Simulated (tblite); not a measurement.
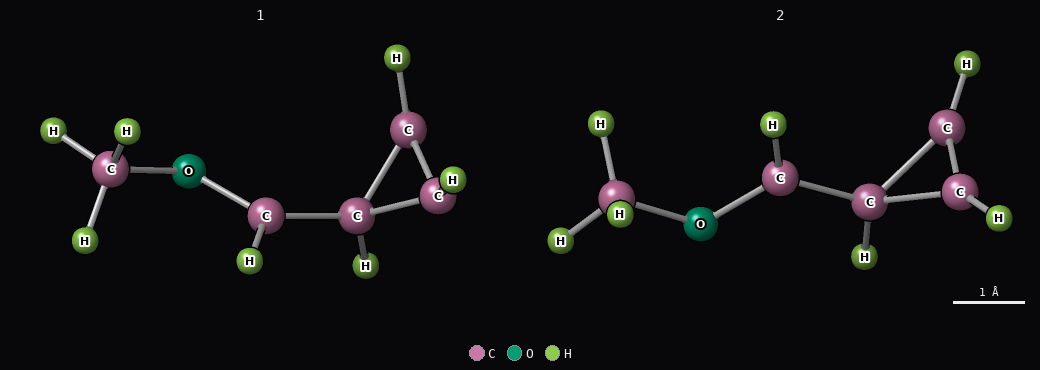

Two geometries of C5H7O (multiplicity 2), drawn at one scale. One is the start of a relaxation, the other its converged end. A ball-and-stick model, seen face on.

Level of theory: GFN2-xTB geometry optimisation, gas phase (tblite 0.8.0). 

### Which of the two is the end point?

Structure 2 is the relaxed one. The largest move after the best rigid fit is that of an H atom, 1.94 Å. Largest moves by element: H 1.94 Å, O 0.79 Å, C 0.55 Å. Near-neighbour distances that change, for instance: C–C 1.422 → 1.519 Å, C–C 1.340 → 1.300 Å, C–H 1.076 → 1.063 Å, C–O 1.384 → 1.372 Å. Among the angles between lasting bonds that change: C–C–H 122.1° → 150.1°, C–C–H 123.4° → 150.0°, C–C–H 137.3° → 144.8°. Among other motions, torsion angles change about C–O by about 120°, C–C by about 85°. After 149 geometry steps the energy has fallen by 1.610 eV.

The GFN2-xTB geometry optimisation behind this (13 atoms in its input) took 0.67 s on one thread of Arm Neoverse V1, with a peak memory of 0.18 GiB. The host was shared, so the time is rough.
